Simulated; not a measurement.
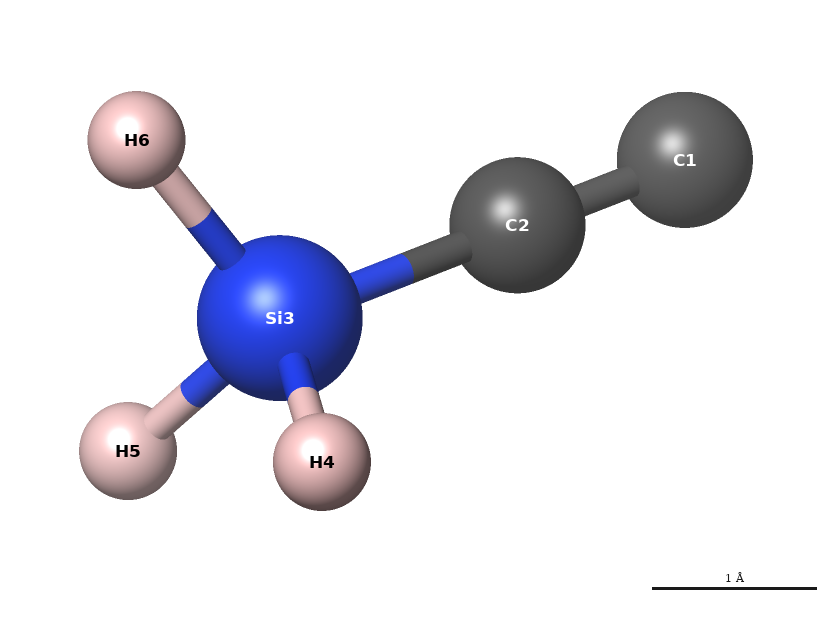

The view is orthographic, and the bar gives the scale. Charge −1, singlet. The computed structure is the end point of a PBE0-D4/def2-TZVPD optimisation. No frequency run is at hand to confirm it as a minimum.

Write Cartesian coordinates in Å in the frame of the picture: x to the right, y up, z towards the viewer, origin at the mean of the atomic positions.

```xyz
6
C2H3Si
C    2.09   0.81  -1.19
C    1.06   0.41  -0.60
Si  -0.40  -0.16   0.23
H   -0.14  -1.04   1.42
H   -1.33  -0.97  -0.63
H   -1.28   0.94   0.77
```

The PBE0-D4/def2-TZVPD run behind this (6 atoms in its input) took 8 s of wall time on 2 threads of Arm Neoverse V2. The host was shared, so the time is rough. The program was a development build.
